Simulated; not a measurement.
# Run report: SeF$_{6}$, geometry relaxation

System: SeF$_{6}$ (selenium hexafluoride), SMILES F[Se](F)(F)(F)(F)F.
Method: HF/STO-3G, RHF.

The geometry comes from this level: PBE0-D4/def2-TZVP. Figures and captions count atoms from 1; the log counts them from 0 in places.

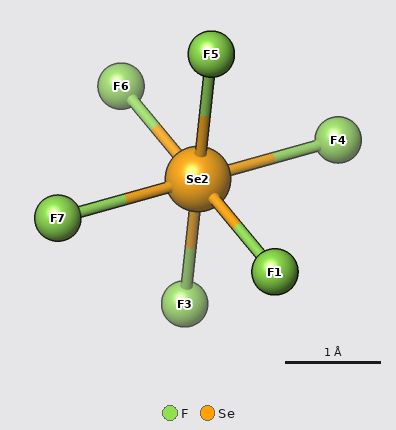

**Figure 1.** The input geometry (ball-and-stick view, seen at an oblique angle; atoms are numbered from 1 in the order of the input). Bond lengths as drawn: F–Se 1.69 Å.

**Input**
```yaml
crystal:
  periodic: [false, false, false]
  atoms:
    - symbol: F
      position_ang: [-0.496650, -1.587690, -0.291300]
    - symbol: Se
      position_ang: [0.000010, -0.000010, -0.000010]
    - symbol: F
      position_ang: [1.393230, -0.575520, 0.761570]
    - symbol: F
      position_ang: [-0.815150, -0.016350, 1.479020]
    - symbol: F
      position_ang: [-1.393250, 0.575530, -0.761490]
    - symbol: F
      position_ang: [0.496640, 1.587700, 0.291240]
    - symbol: F
      position_ang: [0.815180, 0.016330, -1.479030]
basis:
  gaussian: {orbitals: STO-3G}
hamiltonian: {xc: hf}
relax: {f_tol: 0.002}
output: {orbitals: {seedname: orbitals}}
```

Hardware: 1 thread of Arm Neoverse V2, 24 GiB of memory available, shared host.

Command:
```bash
dft run job.yaml --threads 1 --pin off --max-ram 3480MiB --events-out events.jsonl --progress --plain --runs-dir runs
```

**Log**
```
The last accepted step is kept in runs//last_step.txt (removed where the run ends without a failure and the disk answers)
Functional definition: HF
  name "HF"
  exchange = exact_x
  correlation = 0
685 factors; integrals over basis functions are off by at most 4.4e-6 eV
mean field evaluation 1: about -80575.6449 eV, gradient 4.0e1 eV
mean field evaluation 2: about -80575.8135 eV, gradient 4.0e1 eV
mean field evaluation 4: about -80582.4220 eV, gradient 1.5e0 eV
mean field -80582.43900522 eV, -2961.3500127028 hartree, gradient 8.2e-5 eV, S^2 0.000000; 0 other end points of the search recorded, 0 dependent functions left out
the calculation of the forces begins
reference -80582.43900522 eV, -2961.3500127028 hartree; 44, 44 occupied and 4, 4 virtual orbitals, 685 factors
relax step   1: F+E_penalty+E_count = -80582.43900522 eV  Δ(F+E_penalty+E_count) = +0.000e0 eV  max|allowed force component| = 1.426e0 eV/Å  Δτ_max = 0.0000 Å  (20 SCF iters, accepted)
these checks for a lower state are left out or cut short: starts, cluster_reference, orbital_swaps, neighbouring_geometries, increment
685 factors; integrals over basis functions are off by at most 4.2e-6 eV
mean field evaluation 8: about -80582.2403 eV, gradient 2.4e0 eV
mean field -80582.57940978 eV, -2961.3551724753 hartree, gradient 1.2e-5 eV, S^2 0.000000; 0 other end points of the search recorded, 0 dependent functions left out
the calculation of the forces begins
reference -80582.57940978 eV, -2961.3551724753 hartree; 44, 44 occupied and 4, 4 virtual orbitals, 685 factors
relax step   2: F+E_penalty+E_count = -80582.57940978 eV  Δ(F+E_penalty+E_count) = -1.404e-1 eV  max|allowed force component| = 6.244e-1 eV/Å  Δτ_max = 0.0216 Å  (21 SCF iters, accepted)
these checks for a lower state are left out or cut short: starts, cluster_reference, orbital_swaps, neighbouring_geometries, increment
685 factors; integrals over basis functions are off by at most 4.1e-6 eV
mean field evaluation 16: about -80582.6159 eV, gradient 7.0e-4 eV
mean field -80582.61589794 eV, -2961.3565133906 hartree, gradient 1.2e-5 eV, S^2 0.000000; 0 other end points of the search recorded, 0 dependent functions left out
the calculation of the forces begins
reference -80582.61589794 eV, -2961.3565133906 hartree; 44, 44 occupied and 4, 4 virtual orbitals, 685 factors
relax step   3: F+E_penalty+E_count = -80582.61589794 eV  Δ(F+E_penalty+E_count) = -3.649e-2 eV  max|allowed force component| = 1.102e-2 eV/Å  Δτ_max = 0.0190 Å  (21 SCF iters, accepted)
these checks for a lower state are left out or cut short: starts, cluster_reference, orbital_swaps, neighbouring_geometries, increment
685 factors; integrals over basis functions are off by at most 4.1e-6 eV
mean field -80582.61591006 eV, -2961.3565138360 hartree, gradient 1.2e-5 eV, S^2 0.000000; 0 other end points of the search recorded, 0 dependent functions left out
the calculation of the forces begins
reference -80582.61591006 eV, -2961.3565138360 hartree; 44, 44 occupied and 4, 4 virtual orbitals, 685 factors
relax step   4: F+E_penalty+E_count = -80582.61591006 eV  Δ(F+E_penalty+E_count) = -1.212e-5 eV  max|allowed force component| = 9.602e-5 eV/Å  Δτ_max = 0.0003 Å  (21 SCF iters, accepted)
685 factors; integrals over basis functions are off by at most 4.1e-6 eV
mean field evaluation 32: about -80582.6158 eV, gradient 1.3e-1 eV
```

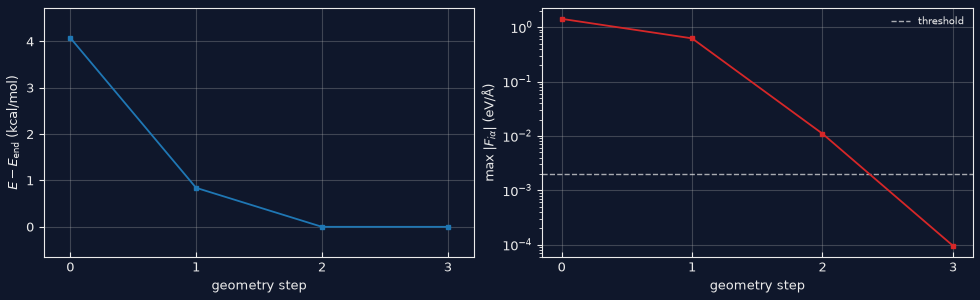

**Figure 2.** Progress of the relaxation, step by step (the first geometry is step 0 here and step 1 in the log).

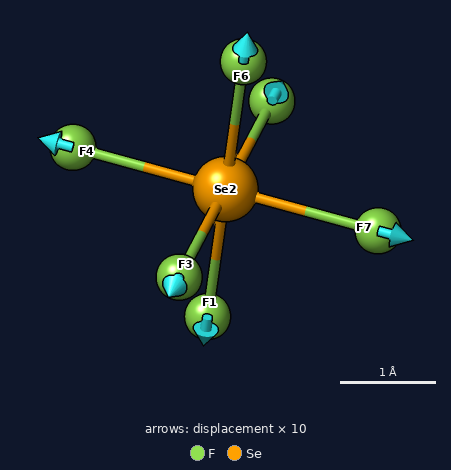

**Figure 3.** The starting structure with the displacements as teal arrows, magnified 10 times (ball-and-stick view, seen at a tilt). The two geometries are laid on each other by the best rigid fit. Over 3 geometry steps the energy falls by 4.08 kcal/mol. The largest force component goes from 1.4 to under 0.0001 eV/Å. The largest moves after the best rigid fit, 0.040 Å, are those of F1, F3, F4, F5, F6 and F7. Se stays in place. Among the contacts that change: F1–Se2 1.689 → 1.729 Å. (Atoms are counted from 1 in the order of the input.)

```
mean field -80582.61591006 eV, -2961.3565138360 hartree, gradient 1.2e-5 eV, S^2 0.000000; 1 other end points of the search recorded, 0 dependent functions left out
the calculation of the forces begins
reference -80582.61591006 eV, -2961.3565138360 hartree; 44, 44 occupied and 4, 4 virtual orbitals, 685 factors
Total energy: -80582.61591006 eV, -2961.3565138360 hartree
Atom 0 at    -0.508476    -1.625518    -0.298211 Å, force     0.000028     0.000092     0.000033 eV/Å
Atom 1 at     0.000001    -0.000001     0.000000 Å, force     0.000003    -0.000002    -0.000003 eV/Å
Atom 2 at     1.426429    -0.589235     0.779672 Å, force    -0.000078     0.000031    -0.000056 eV/Å
Atom 3 at    -0.834582    -0.016733     1.514256 Å, force     0.000044     0.000007    -0.000090 eV/Å
Atom 4 at    -1.426429     0.589233    -0.779666 Å, force     0.000089    -0.000036     0.000033 eV/Å
Atom 5 at     0.508479     1.625516     0.298204 Å, force    -0.000031    -0.000096    -0.000001 eV/Å
Atom 6 at     0.834587     0.016727    -1.514254 Å, force    -0.000054     0.000005     0.000085 eV/Å
Dipole moment:    -0.000000     0.000000     0.000000 e Å
```

**Trajectory as extended XYZ (Å, eV, eV/Å), 4 frames, from step=1 to step=4**
```
7
Properties=species:S:1:pos:R:3:forces:R:3 step=1 energy=-80582.43900
F    -0.4966   -1.5877   -0.2913   -0.4459  -1.4260  -0.2615
Se    0.0000    0.0000    0.0000   -0.0002   0.0007   0.0006
F     1.3932   -0.5755    0.7616    1.2511  -0.5168   0.6835
F    -0.8152   -0.0163    1.4790   -0.7319  -0.0147   1.3280
F    -1.3933    0.5755   -0.7615   -1.2510   0.5167  -0.6841
F     0.4966    1.5877    0.2912    0.4460   1.4254   0.2615
F     0.8152    0.0163   -1.4790    0.7320   0.0146  -1.3280
7
Properties=species:S:1:pos:R:3:forces:R:3 step=2 energy=-80582.57941
F    -0.5030   -1.6080   -0.2950   -0.1953  -0.6244  -0.1145
Se    0.0000    0.0000    0.0000   -0.0001   0.0003   0.0003
F     1.4111   -0.5829    0.7713    0.5478  -0.2263   0.2992
F    -0.8256   -0.0166    1.4980   -0.3205  -0.0064   0.5814
F    -1.4111    0.5829   -0.7712   -0.5477   0.2262  -0.2995
F     0.5030    1.6080    0.2950    0.1953   0.6241   0.1146
F     0.8256    0.0165   -1.4980    0.3205   0.0064  -0.5815
7
Properties=species:S:1:pos:R:3:forces:R:3 step=3 energy=-80582.61590
F    -0.5086   -1.6258   -0.2983    0.0034   0.0110   0.0020
Se    0.0000    0.0000    0.0000    0.0000   0.0000   0.0000
F     1.4267   -0.5894    0.7798   -0.0097   0.0040  -0.0053
F    -0.8347   -0.0167    1.5146    0.0057   0.0001  -0.0103
F    -1.4267    0.5894   -0.7798    0.0097  -0.0040   0.0053
F     0.5086    1.6258    0.2983   -0.0035  -0.0110  -0.0020
F     0.8348    0.0167   -1.5146   -0.0057  -0.0001   0.0103
7
Properties=species:S:1:pos:R:3:forces:R:3 step=4 energy=-80582.61591
F    -0.5085   -1.6255   -0.2982    0.0000   0.0001   0.0000
Se    0.0000    0.0000    0.0000    0.0000   0.0000   0.0000
F     1.4264   -0.5892    0.7797   -0.0001   0.0000  -0.0001
F    -0.8346   -0.0167    1.5143    0.0000   0.0000  -0.0001
F    -1.4264    0.5892   -0.7797    0.0001   0.0000   0.0000
F     0.5085    1.6255    0.2982    0.0000  -0.0001   0.0000
F     0.8346    0.0167   -1.5143   -0.0001   0.0000   0.0001
```

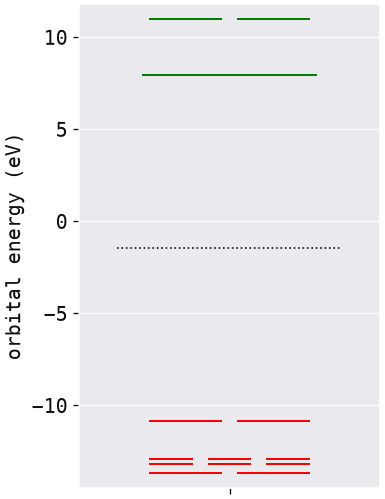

**Figure 4.** Orbital energies near the frontier; the dotted line parts filled from empty levels, and levels within 0.02 eV of each other stand side by side. Highest filled −10.84 eV, lowest empty 7.96 eV, 18.80 eV apart.

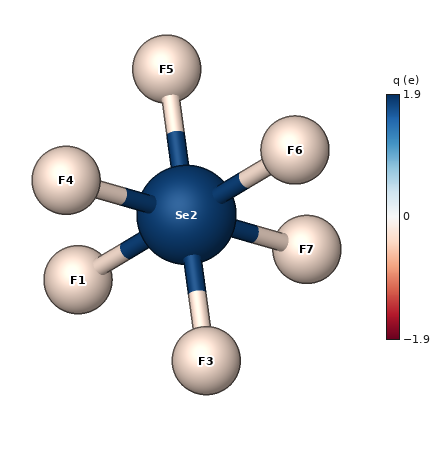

**Figure 5.** Mulliken charges, as the colour of each atom (ball-and-stick view, seen at a tilt; atoms are numbered from 1 in the order of the input). By element: F −0.30 and Se +1.77 e.

**Summary**

- outcome: converged
- total energy: −2961.356514 hartree
- basis functions: 48
- largest force: 0.000 eV/Å
- SCF solution under orbital rotations: stable
- HOMO: −10.84 eV
- LUMO: 7.96 eV
- dipole moment: 0.00 D
- wall time: 6.6 s
- peak memory: 0.12 GiB
